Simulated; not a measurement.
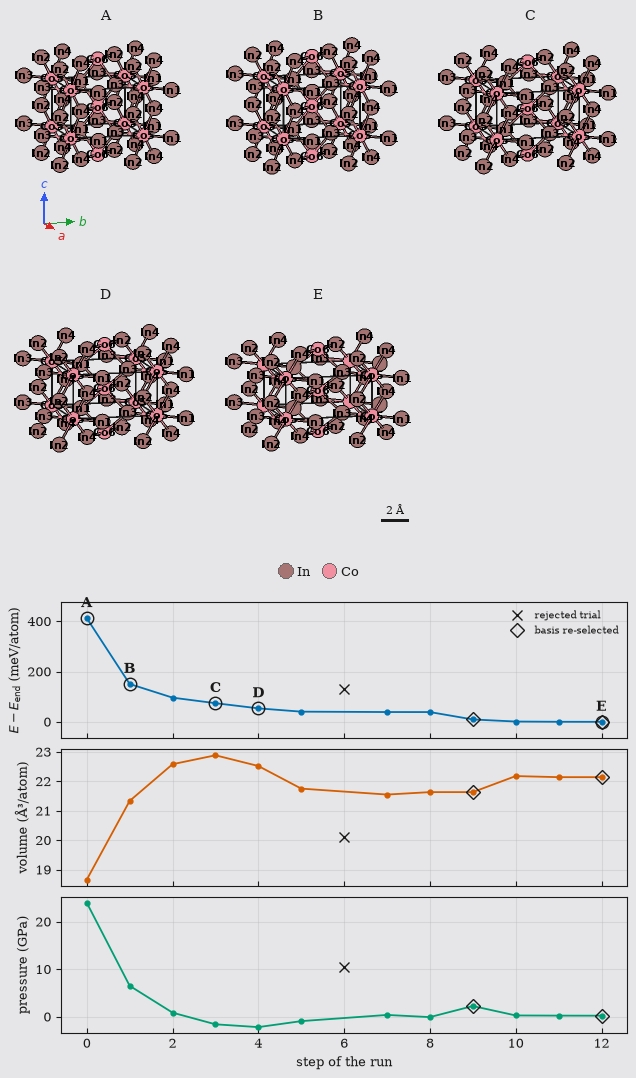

Frames of a relaxation of a crystal of In₂Co (built on the rutile_136 type) (coarse preliminary run), marked on the history of the run. A ball-and-stick model of the cell of the calculation, seen slightly off an axis.

Case: rutile type (P4_2/mnm, No. 136).

Method: DFT PBE, scalar-relativistic, plane waves, PAW. Set-up: plane-wave cutoff 420 eV; k-point mesh 4 × 4 × 6; occupations gaussian; smearing width 0.1 eV; no spin polarisation; cell and atoms relaxed; force threshold 0.04 eV/Å; at most 70 steps.

### What happens along the run?

The largest moves relative to the cell, 0.29 Å, are those of In1, In2, In3 and In4. In1 goes along [−1 −1 0]. Co stays in place. Cell: a = b 5.581 → 6.582 Å (+17.9 %), c 3.595 → 3.067 Å (−14.7 %). Volume +18.6 %. Near-neighbour distances that change, for instance: In1–Co6 2.361 → 2.596 Å, In1–Co5 2.415 → 2.559 Å. Among the angles between lasting bonds that change: In1–Co6–In1 99.1° → 72.4°, In1–Co6–In3 80.9° → 107.6°, Co5–In2–Co5 99.1° → 72.4°. The space group stays P4_2/mnm (No. 136). The energy falls by 412 meV per atom in 9 accepted moves (12 points after the start). Largest force component: 1 eV/Å at the start, 0.0003 eV/Å at the end. The pressure goes from 24.00 to 0.22 GPa. The line search rejected the trial step at point 6 of the run. The SCF was repeated twice at an unchanged geometry on a basis and grid sized afresh for the cell, which shifted the energy by 29.4 meV per atom at most. Cost: 2.4 min on 1 thread of Arm Neoverse V2 (shared host), peak memory 0.46 GiB. From step 0 to 1: In atoms move most (0.04 Å), volume +14.3 %, energy −262 meV per atom. From step 1 to 3: In atoms move most (0.15 Å), volume +7.3 %, energy −76.4 meV per atom. From step 3 to 4: In atoms move most (0.05 Å), volume −1.6 %, energy −20.6 meV per atom. From step 4 to 12: In atoms move most (0.02 Å), volume −1.7 %, energy −53.6 meV per atom.

```
step  E − E(0), meV/atom  largest force component, eV/Å  pressure, GPa  volume, Å³/atom                      note
   0                0.00                         1.0354          24.00           18.662                          
   1             -261.80                         0.3594           6.51           21.335                          
   2             -316.19                         0.0946           0.86           22.582                          
   3             -338.21                         0.0459          -1.59           22.884                          
   4             -358.80                         0.1193          -2.18           22.520                          
   5             -371.93                         0.1166          -0.92           21.753                          
   6             -283.29                         0.8907          10.39           20.123                  rejected
   7             -373.44                         0.0408           0.38           21.551                          
   8             -373.57                         0.0006          -0.08           21.634                          
   9             -402.92                         0.0106           2.26           21.634  same geometry, new basis
  10             -411.25                         0.0562           0.27           22.178                          
  11             -412.18                         0.0003           0.24           22.141                          
  12             -412.42                         0.0003           0.22           22.141  same geometry, new basis
```
